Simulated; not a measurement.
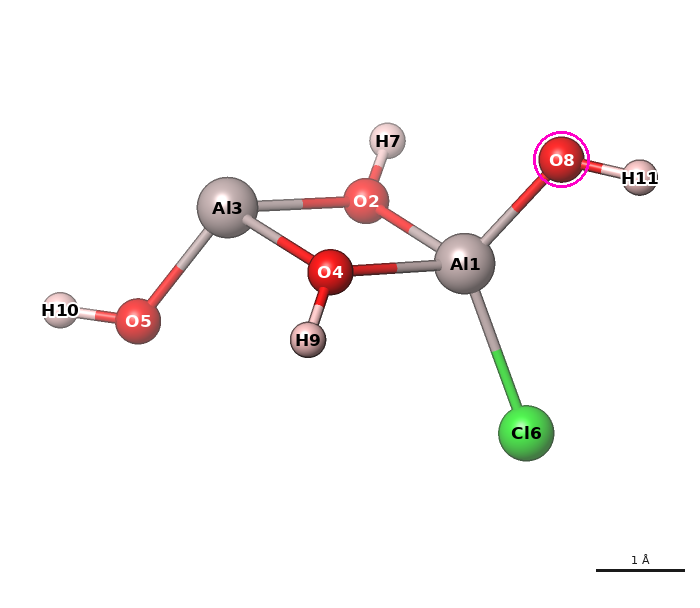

Orthographic view. Atoms fade into the background with distance from the viewer. State: neutral, doublet. The computed structure is the end point of a PBE0-D4/def2-TZVP optimisation.

> Name the neighbours of the circled atom.

The circled atom is O8; it is bonded to Al1, H11.

> Which atom is farthest from the viewer?

H7, 1.7 Å behind the mean position.

> Of Al3 and O4, which is nearer the viewer?

O4; the bond to Al3 points away from the viewer, so it looks shorter than its 1.86 Å.

> Which two atoms are farthest apart in space?

H10 and H11, 7.03 Å.

Cost: the PBE0-D4/def2-TZVP run behind this (11 atoms in its input) took 92 s (wall time) on one NVIDIA H100 GPU, with 4 threads of AMD EPYC 7R13. The host and GPU were shared, and the program was a development build.
